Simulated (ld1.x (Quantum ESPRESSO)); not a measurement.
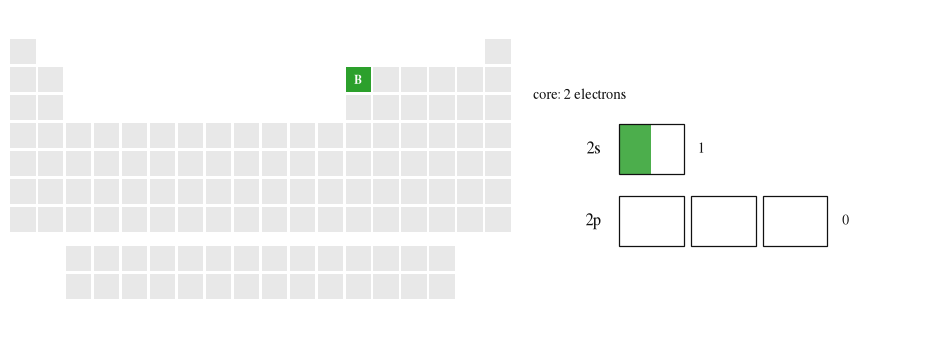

Left, the place of boron in the periodic table; right, the valence shells of the reference configuration: a box for each of the 2l + 1 orbitals, shaded by the share of the shell that is filled, with the electron count at the right.

## Run report: B, pseudopotential generation (part 1 of 2)

Boron (B, Z = 5), core [He], reference valence 2s1 2p0 (an ion of charge +2), valence charge 3. Computed at this level: PAW potential, PBE, scalar-relativistic, made with ld1.x (Quantum ESPRESSO) 7.5.

## Input file
```
 &input
   title='B', zed=5., rel=1, dft='PBE', iswitch=3,
   config='[He] 2s1 2p0 3d-2',
   nld=3, rlderiv=3.50, eminld=-4.0, emaxld=5.0, deld=0.02
 /
 &inputp
   pseudotype=3, lpaw=.true., tm=.true., lloc=-2, rcloc=2.35,
   nlcc=.true., new_core_ps=.true., rcore=0.85,
   which_augfun='PSQ', rmatch_augfun=0.65,
   file_pseudopw='B.UPF', file_wfcaegen='ae.wfc', file_wfcncgen='nc.wfc', file_beta='beta', file_chi='chi', file_wfcusgen='us.wfc'
 /
6
2S  1  0   1.00   0.00  0.85  1.10  0.0
2S  1  0   0.00   1.80  0.85  1.10  0.0
2P  2  1   0.00   0.00  2.80  3.20  0.0
2P  2  1   0.00   0.60  2.80  3.20  0.0
3D  3  2  -2.00   0.25  3.05  3.20  0.0
3D  3  2  -2.00   3.05  3.05  3.20  0.0
 &test
   configts(1)='2s1 2p0'
 /
```

## Input of the test run
```
 &input
   title='B', zed=5., rel=1, dft='PBE', iswitch=2,
   config='[He] 2s1 2p0 3d-2'
 /
 &test
   file_pseudo='B.UPF', nconf=8,
   configts(1)='2s1 2p0',
   configts(2)='2s2 2p1',
   configts(3)='2s2 2p0',
   configts(4)='2s2 2p0.5',
   configts(5)='2s1 2p1',
   configts(6)='2s1 2p2',
   configts(7)='2s2 2p1.3',
   configts(8)='2s0 2p3'
 /
```

Launched with:
```bash
ld1.x < B.in > B.out
```

## The program's output
```
     Program LD1 v.7.5
     --------------------------- All-electron run ----------------------------

     B
     scalar relativistic calculation

     atomic number is  5.00
     dft =PBE   lsd =0 sic =0 latt =0  beta=0.20 tr2=1.0E-14
     Exchange-correlation= PBE
                           (   1   4   3   4   0   0   0)
     mesh =1059 r(mesh) = 101.04461 a.u. xmin = -7.00 dx = 0.01250
     1 Ry =  13.60569312 eV, c = 137.03599908

     n l     nl                  e(Ry)          e(Ha)          e(eV)
     1 0     1S 1( 2.00)       -15.5211        -7.7605      -211.1752
     2 0     2S 1( 1.00)        -2.3134        -1.1567       -31.4753
     2 1     2P 1( 0.00)        -1.8736        -0.9368       -25.4911

     final scf error:  2.2E-16 reached in  20 iterations

     Etot =     -46.734040 Ry,     -23.367020 Ha,    -635.849013 eV

     Ekin =      46.644731 Ry,      23.322365 Ha,     634.633892 eV
     Encl =    -102.120827 Ry,     -51.060413 Ha,   -1389.424629 eV
     Eh   =      15.146133 Ry,       7.573066 Ha,     206.073635 eV
     Exc  =      -6.404077 Ry,      -3.202039 Ha,     -87.131912 eV

     normalization and overlap integrals

     s(1S/1S) =  1.000000  <r> =   0.3282  <r2> =    0.1461  r(max) =   0.2103
     s(2S/2S) =  1.000000  <r> =   1.6403  <r2> =    3.1583  r(max) =   1.3710
     s(2P/2P) =  1.000000  <r> =   1.5914  <r2> =    3.0830  r(max) =   1.2562

     ------------------------ End of All-electron run ------------------------

     --------------------- Generating PAW atomic setup --------------------

      Generating local potential from pseudized AE potential:
      Matching radius rcloc =   2.3500
      Enforcing V''(0)=0 (lloc=-2)

      Local pseudo, rcloc= 2.376 Estimated cut-off energy=     5.33 Ry

      Computing core charge for nlcc:

       r > 0.85 : true rho core
      Core charge pseudized with two Bessel functions
      Integrated core pseudo-charge :   0.62
      Wfc-us  2S rcutus= 1.095  Estimated cut-off energy=    34.78 Ry
      Wfc-us  2S rcutus= 1.095  Estimated cut-off energy=    41.34 Ry
      Wfc-us  2P rcutus= 3.208  Estimated cut-off energy=     8.32 Ry
      Wfc-us  2P rcutus= 3.208  Estimated cut-off energy=     9.01 Ry
      Wfc-us  3D rcutus= 3.208  Estimated cut-off energy=    14.19 Ry
      Wfc-us  3D rcutus= 3.208  Estimated cut-off energy=    12.43 Ry

     Required augmentation: PSQ   radius:    0.650000

     Q pseudized with Bessel functions
     Expected ecutrho=     872.0994 due to l1=  2   l2=  2

     Estimated PAW energy =   -8.508744 Ryd

     The PAW screened D coefficients
    -0.35597    -0.03320     0.00000     0.00000     0.00000     0.00000
    -0.03320     0.10952     0.00000     0.00000     0.00000     0.00000
     0.00000     0.00000    -1.34682    -0.30141     0.00000     0.00000
     0.00000     0.00000    -0.30141     0.28000     0.00000     0.00000
     0.00000     0.00000     0.00000     0.00000    -0.04930     0.02696
     0.00000     0.00000     0.00000     0.00000     0.02696     0.41290

     The PAW descreened D coefficients (US)
    -0.25525     0.05353     0.00000     0.00000     0.00000     0.00000
     0.05353     0.16935     0.00000     0.00000     0.00000     0.00000
     0.00000     0.00000     0.34872     0.59585     0.00000     0.00000
     0.00000     0.00000     0.59585     0.40539     0.00000     0.00000
     0.00000     0.00000     0.00000     0.00000     0.04928     0.33177
     0.00000     0.00000     0.00000     0.00000     0.33177     0.78176

     ------------------- End of pseudopotential generation -------------------

     --------------------------- All-electron run ----------------------------

     B
     scalar relativistic calculation

     atomic number is  5.00
     dft = SLA  PW   PBX  PBC   lsd =0 sic =0 latt =0  beta=0.20 tr2=1.0E-14
     Exchange-correlation=  SLA  PW   PBX  PBC
                           (   1   4   3   4   0   0   0)
     mesh =1059 r(mesh) = 101.04461 a.u. xmin = -7.00 dx = 0.01250
     1 Ry =  13.60569312 eV, c = 137.03599908

     n l     nl                  e(Ry)          e(Ha)          e(eV)
     1 0     1S 1( 2.00)       -15.5211        -7.7605      -211.1752
     2 0     2S 1( 1.00)        -2.3134        -1.1567       -31.4753
     2 1     2P 1( 0.00)        -1.8736        -0.9368       -25.4911

     final scf error:  2.2E-16 reached in  20 iterations

     Etot =     -46.734040 Ry,     -23.367020 Ha,    -635.849013 eV

     Ekin =      46.644731 Ry,      23.322365 Ha,     634.633892 eV
     Encl =    -102.120827 Ry,     -51.060413 Ha,   -1389.424629 eV
     Eh   =      15.146133 Ry,       7.573066 Ha,     206.073635 eV
     Exc  =      -6.404077 Ry,      -3.202039 Ha,     -87.131912 eV

     normalization and overlap integrals

     s(1S/1S) =  1.000000  <r> =   0.3282  <r2> =    0.1461  r(max) =   0.2103
     s(2S/2S) =  1.000000  <r> =   1.6403  <r2> =    3.1583  r(max) =   1.3710
     s(2P/2P) =  1.000000  <r> =   1.5914  <r2> =    3.0830  r(max) =   1.2562

     ------------------------ End of All-electron run ------------------------

     Computing logarithmic derivative in   3.47930
     Computing logarithmic derivative in   3.47930
     Computing the partial wave expansion
     R is outside the sphere for l=    0 j= 0.00
     R is outside the sphere for l=    0 j= 0.00
     R is outside the sphere for l=    1 j= 0.00
     R is outside the sphere for l=    1 j= 0.00
     R is outside the sphere for l=    2 j= 0.00
     R is outside the sphere for l=    2 j= 0.00

     ---------------------- Testing the pseudopotential ----------------------

     B
     scalar relativistic calculation

     atomic number is  5.00   valence charge is  3.00
     dft = SLA  PW   PBX  PBC   lsd =0 sic =0 latt =0  beta=0.20 tr2=1.0E-14
     mesh =1059 r(mesh) = 101.04461 xmin = -7.00 dx = 0.01250

     n l     nl             e AE (Ry)        e PS (Ry)    De AE-PS (Ry)
     1 0     2S   1( 1.00)       -2.31339       -2.31339        0.00000
     2 1     2P   1( 0.00)       -1.87356       -1.87356       -0.00000

     eps = 6.4E-15  iter =  2

     Etot =     -46.734040 Ry,     -23.367020 Ha,    -635.849013 eV
     Etotps =    -8.508744 Ry,      -4.254372 Ha,    -115.767359 eV

     Ekin =       3.056943 Ry,       1.528472 Ha,      41.591831 eV
     Encl =      -5.712670 Ry,      -2.856335 Ha,     -77.724839 eV
     Ehrt =       0.551060 Ry,       0.275530 Ha,       7.497560 eV
     Ecxc =      -6.404077 Ry,      -3.202039 Ha,     -87.131911 eV
     (Ecc =      -0.798705 Ry,      -0.399353 Ha,     -10.866938 eV)

     ---------------------- End of pseudopotential test ----------------------
```

## Output of the test run (extracts)
```
     ---------------------- Testing the pseudopotential ----------------------

     B
     scalar relativistic calculation

     atomic number is  5.00   valence charge is  3.00
     dft =SLA  PW   PBX  PBC   lsd =0 sic =0 latt =0  beta=0.20 tr2=1.0E-14
     mesh =1059 r(mesh) = 101.04461 xmin = -7.00 dx = 0.01250

     n l     nl             e AE (Ry)        e PS (Ry)    De AE-PS (Ry)
     1 0     2S   1( 1.00)       -2.31339       -2.31339        0.00000
     2 1     2P   1( 0.00)       -1.87356       -1.87356       -0.00000

     eps = 6.4E-15  iter =  2

     Etot =     -46.734041 Ry,     -23.367020 Ha,    -635.849014 eV
     Etotps =    -8.508744 Ry,      -4.254372 Ha,    -115.767359 eV

     Ekin =       3.056943 Ry,       1.528472 Ha,      41.591831 eV
     Encl =      -5.712670 Ry,      -2.856335 Ha,     -77.724839 eV
     Ehrt =       0.551060 Ry,       0.275530 Ha,       7.497560 eV
     Ecxc =      -6.404077 Ry,      -3.202039 Ha,     -87.131911 eV
     (Ecc =      -0.798705 Ry,      -0.399353 Ha,     -10.866938 eV)

     ---------------------- End of pseudopotential test ----------------------

     ---------------------- Testing the pseudopotential ----------------------

     B
     scalar relativistic calculation

     atomic number is  5.00   valence charge is  3.00
     dft =SLA  PW   PBX  PBC   lsd =0 sic =0 latt =0  beta=0.20 tr2=1.0E-14
     mesh =1059 r(mesh) = 101.04461 xmin = -7.00 dx = 0.01250

     n l     nl             e AE (Ry)        e PS (Ry)    De AE-PS (Ry)
     1 0     2S   1( 2.00)       -0.69405       -0.69524        0.00118
     2 1     2P   1( 1.00)       -0.26511       -0.26893        0.00382

     eps = 1.6E-15  iter = 19

     Etot =     -49.206684 Ry,     -24.603342 Ha,    -669.491037 eV
     Etotps =   -10.984270 Ry,      -5.492135 Ha,    -149.448607 eV
     dEtot_ae =      -2.472643 Ry
     dEtot_ps =      -2.475526 Ry,   Delta E=       0.002883 Ry

     Ekin =       5.461992 Ry,       2.730996 Ha,      74.314188 eV
     Encl =     -12.840353 Ry,      -6.420176 Ha,    -174.701897 eV
     Ehrt =       3.994350 Ry,       1.997175 Ha,      54.345906 eV
     Ecxc =      -7.600260 Ry,      -3.800130 Ha,    -103.406805 eV
     (Ecc =      -0.798705 Ry,      -0.399353 Ha,     -10.866938 eV)

     ---------------------- End of pseudopotential test ----------------------

     ---------------------- Testing the pseudopotential ----------------------

     B
     scalar relativistic calculation

     atomic number is  5.00   valence charge is  3.00
     dft =SLA  PW   PBX  PBC   lsd =0 sic =0 latt =0  beta=0.20 tr2=1.0E-14
     mesh =1059 r(mesh) = 101.04461 xmin = -7.00 dx = 0.01250

     n l     nl             e AE (Ry)        e PS (Ry)    De AE-PS (Ry)
     1 0     2S   1( 2.00)       -1.43403       -1.43420        0.00017
     2 1     2P   1( 0.00)       -0.98227       -0.98303        0.00076

     eps = 3.6E-15  iter = 13

     Etot =     -48.602552 Ry,     -24.301276 Ha,    -661.271412 eV
     Etotps =   -10.377341 Ry,      -5.188671 Ha,    -141.190920 eV
     dEtot_ae =      -1.868512 Ry
     dEtot_ps =      -1.868597 Ry,   Delta E=       0.000085 Ry

     Ekin =       4.873082 Ry,       2.436541 Ha,      66.301652 eV
     Encl =     -10.197012 Ry,      -5.098506 Ha,    -138.737418 eV
     Ehrt =       2.035958 Ry,       1.017979 Ha,      27.700613 eV
     Ecxc =      -7.089368 Ry,      -3.544684 Ha,     -96.455766 eV
     (Ecc =      -0.798705 Ry,      -0.399353 Ha,     -10.866938 eV)

     ---------------------- End of pseudopotential test ----------------------

     ---------------------- Testing the pseudopotential ----------------------

     B
     scalar relativistic calculation

     atomic number is  5.00   valence charge is  3.00
     dft =SLA  PW   PBX  PBC   lsd =0 sic =0 latt =0  beta=0.20 tr2=1.0E-14
     mesh =1059 r(mesh) = 101.04461 xmin = -7.00 dx = 0.01250

     n l     nl             e AE (Ry)        e PS (Ry)    De AE-PS (Ry)
     1 0     2S   1( 2.00)       -1.03851       -1.03981        0.00129
     2 1     2P   1( 0.50)       -0.59442       -0.59745        0.00303

     eps = 7.0E-15  iter = 10

     Etot =     -48.994466 Ry,     -24.497233 Ha,    -666.603665 eV
     Etotps =   -10.770195 Ry,      -5.385098 Ha,    -146.535974 eV
     dEtot_ae =      -2.260425 Ry
     dEtot_ps =      -2.261451 Ry,   Delta E=       0.001026 Ry

     Ekin =       5.249600 Ry,       2.624800 Ha,      71.424448 eV
     Encl =     -11.648243 Ry,      -5.824121 Ha,    -158.482419 eV
     Ehrt =       2.993917 Ry,       1.496959 Ha,      40.734320 eV
     Ecxc =      -7.365470 Ry,      -3.682735 Ha,    -100.212323 eV
     (Ecc =      -0.798705 Ry,      -0.399353 Ha,     -10.866938 eV)

     ---------------------- End of pseudopotential test ----------------------

     ---------------------- Testing the pseudopotential ----------------------

     B
     scalar relativistic calculation

     atomic number is  5.00   valence charge is  3.00
     dft =SLA  PW   PBX  PBC   lsd =0 sic =0 latt =0  beta=0.20 tr2=1.0E-14
     mesh =1059 r(mesh) = 101.04461 xmin = -7.00 dx = 0.01250

     n l     nl             e AE (Ry)        e PS (Ry)    De AE-PS (Ry)
     1 0     2S   1( 1.00)       -1.43999       -1.44179        0.00180
     2 1     2P   1( 1.00)       -0.98910       -0.99185        0.00275

     eps = 3.1E-16  iter =  9

     Etot =     -48.151191 Ry,     -24.075596 Ha,    -655.130331 eV
     Etotps =    -9.926742 Ry,      -4.963371 Ha,    -135.060210 eV
     dEtot_ae =      -1.417151 Ry
     dEtot_ps =      -1.417998 Ry,   Delta E=       0.000848 Ry

     Ekin =       4.455454 Ry,       2.227727 Ha,      60.619534 eV
     Encl =      -9.369504 Ry,      -4.684752 Ha,    -127.478601 eV
     Ehrt =       1.999526 Ry,       0.999763 Ha,      27.204933 eV
     Ecxc =      -7.012217 Ry,      -3.506109 Ha,     -95.406076 eV
     (Ecc =      -0.798705 Ry,      -0.399353 Ha,     -10.866938 eV)

     ---------------------- End of pseudopotential test ----------------------
```

(Continued in part 2.) Outcome of the run: generated, but the overlap operator is not positive, so unusable.

Time and hardware: the calculation behind this took 2.5 s on one thread (processor not recorded).
